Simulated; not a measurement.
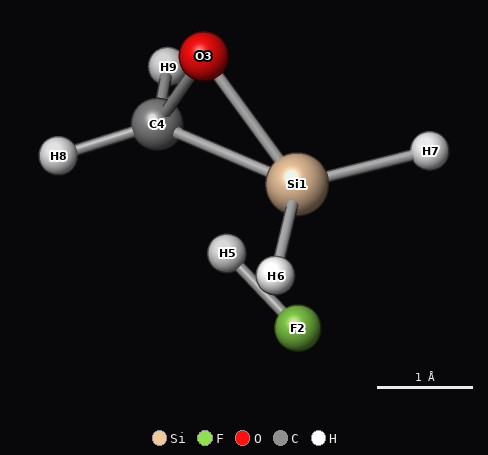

Figure 1. The starting structure (ball-and-stick view, seen at a tilt; atoms are numbered from 1 in the order of the input). Bond lengths as drawn: C–H 1.10 Å, C–O 1.47 Å, C–Si 1.93 Å, F–H 1.09 Å, H–Si 1.47 Å and O–Si 1.67 Å.

## CH5FOSi: molecular dynamics (part 1 of 3)

- system: CH5FOSi
- method: RKS r2SCANh-D4/def2-SVP

It belongs to a series of runs on one base structure; here: dynamics from the highest image of the converged band. Figures and captions count atoms from 1; the log counts them from 0 in places.

Input:
```yaml
crystal:
  periodic: [false, false, false]
  atoms:
    - { symbol: Si, position_ang: [-0.828349, -0.34981, 0.274841] }
    - { symbol: F, position_ang: [-0.473746, 1.601735, 0.839955] }
    - { symbol: O, position_ang: [0.125322, -1.397376, -0.610934] }
    - { symbol: C, position_ang: [0.921942, -0.162102, -0.516265] }
    - { symbol: H, position_ang: [0.300452, 1.092288, 0.266918] }
    - { symbol: H, position_ang: [-0.973857, -0.772578, 1.679964] }
    - { symbol: H, position_ang: [-2.048588, 0.046484, -0.451956] }
    - { symbol: H, position_ang: [1.864211, -0.330586, 0.026457] }
    - { symbol: H, position_ang: [1.112712, 0.271945, -1.509082] }
basis:
  gaussian: { orbitals: def2-SVP }
hamiltonian:
  xc: r2scanh
  dispersion: d4
md:
  timestep: 0.5
  n_steps: 200
  ensemble: nve
  temperature: 300.0
  initial_velocities: maxwell_boltzmann
  seed: 6453
```

Launch command:
```bash
dft run input.yaml --threads 2 --pin off --max-ram 3072MiB --backend cpu --events-out ev --progress --plain --runs-dir out
```

Output:
```
Engine: dft, x86_64-unknown-linux-gnu
Functional definition: r2SCANh
  parameter a = 0.1
  parameter k0 = 0.174
  parameter k1 = 0.065
  parameter a1 = 4.9479
  exchange = (1 - a)*r2scan_x(k0 = k0, k1 = k1, a1 = a1) + a*exact_x
  correlation = r2scan_c
892 factors; integrals over basis functions are off by at most 4.1e-4 eV
mean field evaluation 1: about -13743.0876 eV, gradient 4.8e1 eV
mean field evaluation 2: about -13734.7957 eV, gradient 8.0e1 eV
mean field evaluation 4: about -13747.5099 eV, gradient 3.6e0 eV
mean field evaluation 8: about -13747.5400 eV, gradient 5.1e-2 eV
mean field -13747.54002224 eV, -505.2127774000 hartree, gradient 4.9e-5 eV, S^2 0.000000; 0 other end points of the search recorded, 0 dependent functions left out
the calculation of the forces begins
reference -13747.54002989 eV, -505.2127776810 hartree; 21, 21 occupied and 64, 64 virtual orbitals, 892 factors
md step     0: t =     0.00 fs  T =   300.0 K  F+E_penalty+E_count = -13747.57606739 eV  E_kin = 0.271446 eV  conserved = -13747.30462139 eV  (25 SCF iters)
these checks for a lower state are left out or cut short: starts, cluster_reference, orbital_swaps, neighbouring_geometries, increment
892 factors; integrals over basis functions are off by at most 4.2e-4 eV
mean field evaluation 16: about -13747.5284 eV, gradient 8.4e-1 eV
mean field -13747.53518839 eV, -505.2125997591 hartree, gradient 5.1e-5 eV, S^2 0.000000; 0 other end points of the search recorded, 0 dependent functions left out
the calculation of the forces begins
reference -13747.53519603 eV, -505.2126000402 hartree; 21, 21 occupied and 64, 64 virtual orbitals, 892 factors
md step     1: t =     0.50 fs  T =   294.7 K  F+E_penalty+E_count = -13747.57123912 eV  E_kin = 0.266668 eV  conserved = -13747.30457112 eV  (26 SCF iters)
[... from here on the SCF iterations and repeated set-up lines of each step are left out, up to the last step ...]
md step     2: t =     1.00 fs  T =   279.8 K  F+E_penalty+E_count = -13747.55756485 eV  E_kin = 0.253151 eV  conserved = -13747.30441382 eV  (27 SCF iters)
md step     3: t =     1.50 fs  T =   257.9 K  F+E_penalty+E_count = -13747.53756005 eV  E_kin = 0.233370 eV  conserved = -13747.30418975 eV  (27 SCF iters)
md step     4: t =     2.00 fs  T =   233.0 K  F+E_penalty+E_count = -13747.51478925 eV  E_kin = 0.210838 eV  conserved = -13747.30395168 eV  (27 SCF iters)
md step     5: t =     2.50 fs  T =   209.2 K  F+E_penalty+E_count = -13747.49302668 eV  E_kin = 0.189273 eV  conserved = -13747.30375400 eV  (27 SCF iters)
md step     6: t =     3.00 fs  T =   189.8 K  F+E_penalty+E_count = -13747.47539482 eV  E_kin = 0.171753 eV  conserved = -13747.30364176 eV  (27 SCF iters)
md step     7: t =     3.50 fs  T =   176.9 K  F+E_penalty+E_count = -13747.46365867 eV  E_kin = 0.160019 eV  conserved = -13747.30363987 eV  (28 SCF iters)
md step     8: t =     4.00 fs  T =   170.3 K  F+E_penalty+E_count = -13747.45783956 eV  E_kin = 0.154093 eV  conserved = -13747.30374610 eV  (27 SCF iters)
md step     9: t =     4.50 fs  T =   168.4 K  F+E_penalty+E_count = -13747.45626041 eV  E_kin = 0.152331 eV  conserved = -13747.30392945 eV  (27 SCF iters)
md step    10: t =     5.00 fs  T =   167.9 K  F+E_penalty+E_count = -13747.45604283 eV  E_kin = 0.151907 eV  conserved = -13747.30413594 eV  (27 SCF iters)
md step    11: t =     5.50 fs  T =   165.4 K  F+E_penalty+E_count = -13747.45396006 eV  E_kin = 0.149658 eV  conserved = -13747.30430202 eV  (27 SCF iters)
md step    12: t =     6.00 fs  T =   158.1 K  F+E_penalty+E_count = -13747.44743785 eV  E_kin = 0.143067 eV  conserved = -13747.30437104 eV  (27 SCF iters)
md step    13: t =     6.50 fs  T =   144.9 K  F+E_penalty+E_count = -13747.43542289 eV  E_kin = 0.131108 eV  conserved = -13747.30431520 eV  (27 SCF iters)
md step    14: t =     7.00 fs  T =   126.7 K  F+E_penalty+E_count = -13747.41879948 eV  E_kin = 0.114649 eV  conserved = -13747.30415048 eV  (27 SCF iters)
md step    15: t =     7.50 fs  T =   106.3 K  F+E_penalty+E_count = -13747.40012373 eV  E_kin = 0.096186 eV  conserved = -13747.30393752 eV  (27 SCF iters)
md step    16: t =     8.00 fs  T =    87.2 K  F+E_penalty+E_count = -13747.38267913 eV  E_kin = 0.078920 eV  conserved = -13747.30375925 eV  (27 SCF iters)
md step    17: t =     8.50 fs  T =    72.4 K  F+E_penalty+E_count = -13747.36921312 eV  E_kin = 0.065533 eV  conserved = -13747.30367976 eV  (24 SCF iters)
md step    18: t =     9.00 fs  T =    63.3 K  F+E_penalty+E_count = -13747.36096579 eV  E_kin = 0.057256 eV  conserved = -13747.30370976 eV  (25 SCF iters)
md step    19: t =     9.50 fs  T =    59.3 K  F+E_penalty+E_count = -13747.35748595 eV  E_kin = 0.053678 eV  conserved = -13747.30380807 eV  (24 SCF iters)
md step    20: t =    10.00 fs  T =    58.9 K  F+E_penalty+E_count = -13747.35724781 eV  E_kin = 0.053338 eV  conserved = -13747.30391002 eV  (25 SCF iters)
md step    21: t =    10.50 fs  T =    60.4 K  F+E_penalty+E_count = -13747.35862851 eV  E_kin = 0.054662 eV  conserved = -13747.30396637 eV  (27 SCF iters)
md step    22: t =    11.00 fs  T =    62.7 K  F+E_penalty+E_count = -13747.36067446 eV  E_kin = 0.056711 eV  conserved = -13747.30396346 eV  (27 SCF iters)
md step    23: t =    11.50 fs  T =    65.7 K  F+E_penalty+E_count = -13747.36334026 eV  E_kin = 0.059421 eV  conserved = -13747.30391947 eV  (27 SCF iters)
md step    24: t =    12.00 fs  T =    70.0 K  F+E_penalty+E_count = -13747.36723664 eV  E_kin = 0.063369 eV  conserved = -13747.30386747 eV  (28 SCF iters)
md step    25: t =    12.50 fs  T =    76.6 K  F+E_penalty+E_count = -13747.37313299 eV  E_kin = 0.069295 eV  conserved = -13747.30383830 eV  (27 SCF iters)
md step    26: t =    13.00 fs  T =    85.8 K  F+E_penalty+E_count = -13747.38147711 eV  E_kin = 0.077627 eV  conserved = -13747.30384978 eV  (27 SCF iters)
md step    27: t =    13.50 fs  T =    97.5 K  F+E_penalty+E_count = -13747.39210237 eV  E_kin = 0.088198 eV  conserved = -13747.30390434 eV  (27 SCF iters)
md step    28: t =    14.00 fs  T =   110.7 K  F+E_penalty+E_count = -13747.40417657 eV  E_kin = 0.100185 eV  conserved = -13747.30399203 eV  (27 SCF iters)
md step    29: t =    14.50 fs  T =   124.1 K  F+E_penalty+E_count = -13747.41636396 eV  E_kin = 0.112273 eV  conserved = -13747.30409132 eV  (27 SCF iters)
md step    30: t =    15.00 fs  T =   135.9 K  F+E_penalty+E_count = -13747.42714928 eV  E_kin = 0.122972 eV  conserved = -13747.30417693 eV  (27 SCF iters)
md step    31: t =    15.50 fs  T =   144.8 K  F+E_penalty+E_count = -13747.43523626 eV  E_kin = 0.131012 eV  conserved = -13747.30422398 eV  (27 SCF iters)
md step    32: t =    16.00 fs  T =   150.0 K  F+E_penalty+E_count = -13747.43994519 eV  E_kin = 0.135733 eV  conserved = -13747.30421210 eV  (27 SCF iters)
md step    33: t =    16.50 fs  T =   151.9 K  F+E_penalty+E_count = -13747.44153059 eV  E_kin = 0.137399 eV  conserved = -13747.30413181 eV  (27 SCF iters)
md step    34: t =    17.00 fs  T =   151.8 K  F+E_penalty+E_count = -13747.44132119 eV  E_kin = 0.137330 eV  conserved = -13747.30399099 eV  (27 SCF iters)
md step    35: t =    17.50 fs  T =   152.3 K  F+E_penalty+E_count = -13747.44157986 eV  E_kin = 0.137760 eV  conserved = -13747.30382002 eV  (26 SCF iters)
md step    36: t =    18.00 fs  T =   156.2 K  F+E_penalty+E_count = -13747.44500922 eV  E_kin = 0.141339 eV  conserved = -13747.30367057 eV  (27 SCF iters)
md step    37: t =    18.50 fs  T =   166.2 K  F+E_penalty+E_count = -13747.45394240 eV  E_kin = 0.150343 eV  conserved = -13747.30359971 eV  (25 SCF iters)
md step    38: t =    19.00 fs  T =   183.3 K  F+E_penalty+E_count = -13747.46946466 eV  E_kin = 0.165822 eV  conserved = -13747.30364315 eV  (27 SCF iters)
md step    39: t =    19.50 fs  T =   206.8 K  F+E_penalty+E_count = -13747.49087539 eV  E_kin = 0.187084 eV  conserved = -13747.30379142 eV  (27 SCF iters)
md step    40: t =    20.00 fs  T =   234.1 K  F+E_penalty+E_count = -13747.51584639 eV  E_kin = 0.211861 eV  conserved = -13747.30398578 eV  (27 SCF iters)
md step    41: t =    20.50 fs  T =   262.1 K  F+E_penalty+E_count = -13747.54131253 eV  E_kin = 0.237167 eV  conserved = -13747.30414569 eV  (26 SCF iters)
md step    42: t =    21.00 fs  T =   287.9 K  F+E_penalty+E_count = -13747.56471369 eV  E_kin = 0.260510 eV  conserved = -13747.30420383 eV  (26 SCF iters)
md step    43: t =    21.50 fs  T =   310.5 K  F+E_penalty+E_count = -13747.58504589 eV  E_kin = 0.280914 eV  conserved = -13747.30413233 eV  (26 SCF iters)
md step    44: t =    22.00 fs  T =   330.9 K  F+E_penalty+E_count = -13747.60332710 eV  E_kin = 0.299381 eV  conserved = -13747.30394604 eV  (25 SCF iters)
md step    45: t =    22.50 fs  T =   352.2 K  F+E_penalty+E_count = -13747.62241146 eV  E_kin = 0.318722 eV  conserved = -13747.30368984 eV  (26 SCF iters)
md step    46: t =    23.00 fs  T =   379.0 K  F+E_penalty+E_count = -13747.64633317 eV  E_kin = 0.342913 eV  conserved = -13747.30342062 eV  (26 SCF iters)
md step    47: t =    23.50 fs  T =   415.8 K  F+E_penalty+E_count = -13747.67942846 eV  E_kin = 0.376226 eV  conserved = -13747.30320280 eV  (26 SCF iters)
md step    48: t =    24.00 fs  T =   466.7 K  F+E_penalty+E_count = -13747.72536631 eV  E_kin = 0.422259 eV  conserved = -13747.30310737 eV  (25 SCF iters)
md step    49: t =    24.50 fs  T =   533.7 K  F+E_penalty+E_count = -13747.78609811 eV  E_kin = 0.482878 eV  conserved = -13747.30322035 eV  (26 SCF iters)
md step    50: t =    25.00 fs  T =   615.6 K  F+E_penalty+E_count = -13747.86062828 eV  E_kin = 0.556978 eV  conserved = -13747.30365049 eV  (25 SCF iters)
md step    51: t =    25.50 fs  T =   706.2 K  F+E_penalty+E_count = -13747.94353549 eV  E_kin = 0.639016 eV  conserved = -13747.30451978 eV  (25 SCF iters)
md step    52: t =    26.00 fs  T =   793.0 K  F+E_penalty+E_count = -13748.02345045 eV  E_kin = 0.717554 eV  conserved = -13747.30589680 eV  (25 SCF iters)
md step    53: t =    26.50 fs  T =   856.4 K  F+E_penalty+E_count = -13748.08252774 eV  E_kin = 0.774875 eV  conserved = -13747.30765320 eV  (24 SCF iters)
md step    54: t =    27.00 fs  T =   873.1 K  F+E_penalty+E_count = -13748.09917815 eV  E_kin = 0.789997 eV  conserved = -13747.30918128 eV  (25 SCF iters)
md step    55: t =    27.50 fs  T =   827.1 K  F+E_penalty+E_count = -13748.05765177 eV  E_kin = 0.748355 eV  conserved = -13747.30929692 eV  (25 SCF iters)
md step    56: t =    28.00 fs  T =   727.6 K  F+E_penalty+E_count = -13747.96517492 eV  E_kin = 0.658330 eV  conserved = -13747.30684455 eV  (24 SCF iters)
md step    57: t =    28.50 fs  T =   623.2 K  F+E_penalty+E_count = -13747.86630235 eV  E_kin = 0.563890 eV  conserved = -13747.30241197 eV  (26 SCF iters)
md step    58: t =    29.00 fs  T =   587.4 K  F+E_penalty+E_count = -13747.83077923 eV  E_kin = 0.531519 eV  conserved = -13747.29926011 eV  (24 SCF iters)
md step    59: t =    29.50 fs  T =   669.0 K  F+E_penalty+E_count = -13747.90577359 eV  E_kin = 0.605365 eV  conserved = -13747.30040852 eV  (26 SCF iters)
md step    60: t =    30.00 fs  T =   850.5 K  F+E_penalty+E_count = -13748.07427701 eV  E_kin = 0.769536 eV  conserved = -13747.30474097 eV  (25 SCF iters)
md step    61: t =    30.50 fs  T =  1063.0 K  F+E_penalty+E_count = -13748.27038687 eV  E_kin = 0.961806 eV  conserved = -13747.30858097 eV  (25 SCF iters)
md step    62: t =    31.00 fs  T =  1239.3 K  F+E_penalty+E_count = -13748.43129876 eV  E_kin = 1.121365 eV  conserved = -13747.30993339 eV  (25 SCF iters)
md step    63: t =    31.50 fs  T =  1348.1 K  F+E_penalty+E_count = -13748.52899723 eV  E_kin = 1.219756 eV  conserved = -13747.30924075 eV  (25 SCF iters, 3 dispersion substeps)
md step    64: t =    32.00 fs  T =  1392.0 K  F+E_penalty+E_count = -13748.56723416 eV  E_kin = 1.259531 eV  conserved = -13747.30770274 eV  (24 SCF iters, 3 dispersion substeps)
md step    65: t =    32.50 fs  T =  1391.3 K  F+E_penalty+E_count = -13748.56503643 eV  E_kin = 1.258886 eV  conserved = -13747.30615008 eV  (24 SCF iters, 3 dispersion substeps)
md step    66: t =    33.00 fs  T =  1369.3 K  F+E_penalty+E_count = -13748.54390583 eV  E_kin = 1.239000 eV  conserved = -13747.30490585 eV  (24 SCF iters, 3 dispersion substeps)
md step    67: t =    33.50 fs  T =  1346.2 K  F+E_penalty+E_count = -13748.52210633 eV  E_kin = 1.218106 eV  conserved = -13747.30400008 eV  (26 SCF iters, 3 dispersion substeps)
md step    68: t =    34.00 fs  T =  1337.4 K  F+E_penalty+E_count = -13748.51348937 eV  E_kin = 1.210130 eV  conserved = -13747.30335887 eV  (26 SCF iters, 3 dispersion substeps)
md step    69: t =    34.50 fs  T =  1354.1 K  F+E_penalty+E_count = -13748.52815519 eV  E_kin = 1.225248 eV  conserved = -13747.30290768 eV  (26 SCF iters, 3 dispersion substeps)
md step    70: t =    35.00 fs  T =  1404.4 K  F+E_penalty+E_count = -13748.57334606 eV  E_kin = 1.270737 eV  conserved = -13747.30260866 eV  (26 SCF iters, 3 dispersion substeps)
md step    71: t =    35.50 fs  T =  1493.6 K  F+E_penalty+E_count = -13748.65390045 eV  E_kin = 1.351422 eV  conserved = -13747.30247891 eV  (24 SCF iters, 3 dispersion substeps)
md step    72: t =    36.00 fs  T =  1623.9 K  F+E_penalty+E_count = -13748.77196919 eV  E_kin = 1.469377 eV  conserved = -13747.30259175 eV  (25 SCF iters, 3 dispersion substeps)
md step    73: t =    36.50 fs  T =  1793.6 K  F+E_penalty+E_count = -13748.92595212 eV  E_kin = 1.622885 eV  conserved = -13747.30306702 eV  (25 SCF iters, 3 dispersion substeps)
md step    74: t =    37.00 fs  T =  1994.5 K  F+E_penalty+E_count = -13749.10877393 eV  E_kin = 1.804709 eV  conserved = -13747.30406527 eV  (24 SCF iters, 3 dispersion substeps)
md step    75: t =    37.50 fs  T =  2210.3 K  F+E_penalty+E_count = -13749.30567727 eV  E_kin = 1.999929 eV  conserved = -13747.30574793 eV  (25 SCF iters, 3 dispersion substeps)
md step    76: t =    38.00 fs  T =  2413.8 K  F+E_penalty+E_count = -13749.49223781 eV  E_kin = 2.184044 eV  conserved = -13747.30819400 eV  (25 SCF iters, 3 dispersion substeps)
md step    77: t =    38.50 fs  T =  2567.7 K  F+E_penalty+E_count = -13749.63434499 eV  E_kin = 2.323297 eV  conserved = -13747.31104820 eV  (26 SCF iters, 3 dispersion substeps)
md step    78: t =    39.00 fs  T =  2632.5 K  F+E_penalty+E_count = -13749.69502952 eV  E_kin = 2.381970 eV  conserved = -13747.31305939 eV  (25 SCF iters, 3 dispersion substeps)
md step    79: t =    39.50 fs  T =  2589.5 K  F+E_penalty+E_count = -13749.65485503 eV  E_kin = 2.342996 eV  conserved = -13747.31185877 eV  (24 SCF iters, 3 dispersion substeps)
md step    80: t =    40.00 fs  T =  2474.6 K  F+E_penalty+E_count = -13749.54503268 eV  E_kin = 2.239023 eV  conserved = -13747.30600975 eV  (24 SCF iters, 3 dispersion substeps)
md step    81: t =    40.50 fs  T =  2390.4 K  F+E_penalty+E_count = -13749.46181918 eV  E_kin = 2.162895 eV  conserved = -13747.29892375 eV  (24 SCF iters, 3 dispersion substeps)
md step    82: t =    41.00 fs  T =  2446.3 K  F+E_penalty+E_count = -13749.51135741 eV  E_kin = 2.213504 eV  conserved = -13747.29785335 eV  (24 SCF iters, 3 dispersion substeps)
md step    83: t =    41.50 fs  T =  2658.0 K  F+E_penalty+E_count = -13749.70922865 eV  E_kin = 2.404998 eV  conserved = -13747.30423057 eV  (25 SCF iters, 3 dispersion substeps)
md step    84: t =    42.00 fs  T =  2928.9 K  F+E_penalty+E_count = -13749.96148041 eV  E_kin = 2.650092 eV  conserved = -13747.31138888 eV  (25 SCF iters, 3 dispersion substeps)
md step    85: t =    42.50 fs  T =  3140.2 K  F+E_penalty+E_count = -13750.15545920 eV  E_kin = 2.841296 eV  conserved = -13747.31416347 eV  (24 SCF iters, 3 dispersion substeps)
md step    86: t =    43.00 fs  T =  3232.2 K  F+E_penalty+E_count = -13750.23748856 eV  E_kin = 2.924527 eV  conserved = -13747.31296155 eV  (24 SCF iters, 3 dispersion substeps)
md step    87: t =    43.50 fs  T =  3209.9 K  F+E_penalty+E_count = -13750.21458558 eV  E_kin = 2.904380 eV  conserved = -13747.31020601 eV  (24 SCF iters, 3 dispersion substeps)
md step    88: t =    44.00 fs  T =  3110.4 K  F+E_penalty+E_count = -13750.12189835 eV  E_kin = 2.814374 eV  conserved = -13747.30752416 eV  (24 SCF iters, 3 dispersion substeps)
md step    89: t =    44.50 fs  T =  2975.2 K  F+E_penalty+E_count = -13749.99752025 eV  E_kin = 2.692049 eV  conserved = -13747.30547128 eV  (25 SCF iters, 3 dispersion substeps)
md step    90: t =    45.00 fs  T =  2838.4 K  F+E_penalty+E_count = -13749.87229423 eV  E_kin = 2.568235 eV  conserved = -13747.30405967 eV  (24 SCF iters, 3 dispersion substeps)
md step    91: t =    45.50 fs  T =  2724.5 K  F+E_penalty+E_count = -13749.76829938 eV  E_kin = 2.465153 eV  conserved = -13747.30314611 eV  (26 SCF iters, 3 dispersion substeps)
```

Cost: the r2SCANh-D4/def2-SVP dynamics run behind this (9 atoms in its input) took 7.7 min (wall time) on 2 threads of AMD EPYC 7B13 (Zen 3), with a peak memory of 0.21 GiB. The host was shared with other jobs. The program was a development build.
